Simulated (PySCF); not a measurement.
C5H8Cl2OSi (SMILES C/C(=C(/[SiH3])C=O)C(Cl)Cl)

```xyz
17

C    -1.9291    0.0914   -0.6733
C    -0.5446   -0.3070   -0.2526
C     0.3729    0.5379    0.2495
Si    2.1766    0.2797    0.8114
C     0.0917    1.9533    0.4449
O     0.9490    2.6950    0.8671
C    -0.2325   -1.7563   -0.4256
Cl   -0.3322   -2.1991   -2.1535
Cl   -1.3940   -2.7437    0.5034
H    -2.5170    0.3910    0.1934
H    -2.4338   -0.7411   -1.1554
H    -1.8990    0.9275   -1.3684
H     3.0275    1.0640   -0.0735
H     2.2638    0.6476    2.2182
H     2.5445   -1.1366    0.6772
H    -0.9154    2.3348    0.2110
H     0.7645   -2.0264   -0.0836
```

Geometry: GFN2-xTB.

Theory: PBE0/pcSseg-1, SCF density, gas phase, non-relativistic (PySCF 2.14.0).

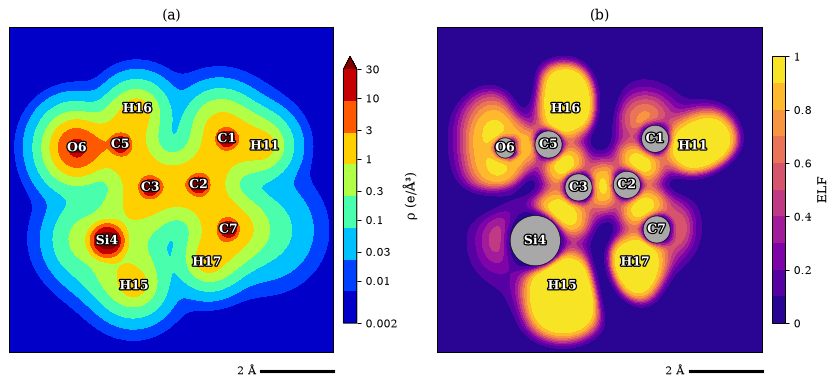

Figure 1. (a) total electron density; (b) electron localisation function on the plane of atoms C3, C2 and C7. Grey discs cover the atomic cores in the ELF map.

### Describe what can be read from this map.

- The plane passes through C, Si, O and H nuclei.
- C–O (1.21 Å): ρ is about 3.3 e/Å³ halfway; the ELF peaks at about 0.85 between the atoms (a multiple bond).
- C–C (1.34 Å): the density is about 2.2 e/Å³ at the midpoint; the ELF peaks at about 0.95 between the atoms (a short, multiple covalent bond).
- C–Si (1.91 Å): the density is about 0.89 e/Å³ at the midpoint; the ELF peaks at about 0.95 between the atoms, as expected for a shared electron pair.
- C–H (1.09 Å): ρ at the midpoint is about 2 e/Å³; the ELF climbs to about 1 towards the hydrogen, as it does in any bond to H (an ordinary covalent bond to hydrogen).
- C–C (1.46 Å): the density is about 1.9 e/Å³ at the midpoint; the ELF peaks at about 0.95 between the atoms (a covalent bond).
- The ELF also peaks beside O6, away from the bonds: lone-pair regions.

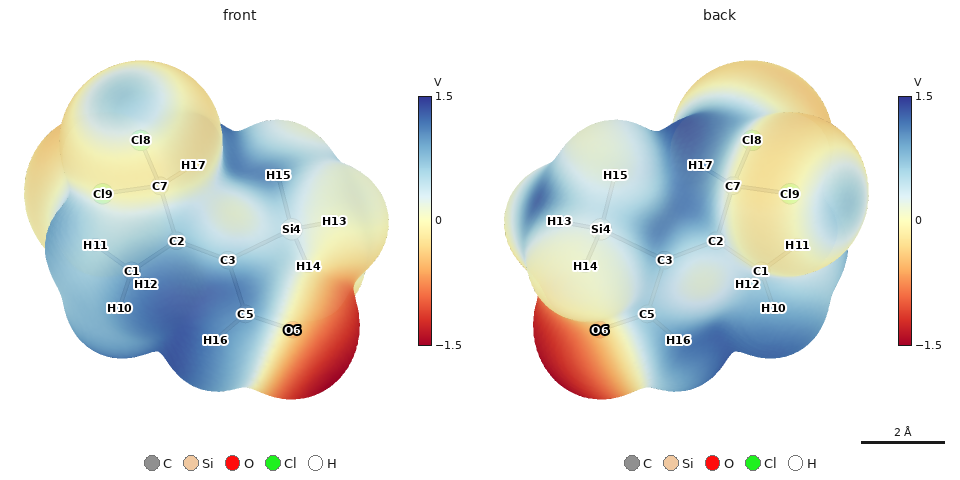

Figure 2. The molecular electrostatic potential painted on the density surface at 0.002 e/bohr³, seen from the front and from behind; the colour scale runs from red (negative) to blue (positive).

### Where is the surface potential most negative and most positive?

The most negative region (about −1.5 V) lies over O6, the most positive (about +1.3 V) over the C, H and Si atoms. Cl8 shows a σ-hole: about +0.7 V at the tip opposite its bond, against about −0.1 V on its flanks. Cl9 shows a σ-hole: about +0.7 V at the tip opposite its bond, against about −0.1 V on its flanks. O6 is a likely acceptor of a hydrogen bond.

### How polar is the molecule by this calculation?

Its dipole moment is 1.65 D.

Cost: the PBE0/pcSseg-1 NMR shielding run behind this (17 atoms in its input) took 1.7 min of wall time on one thread of Arm Neoverse N1, with a peak memory of 0.93 GiB. The host was shared with other jobs, which can slow a run.
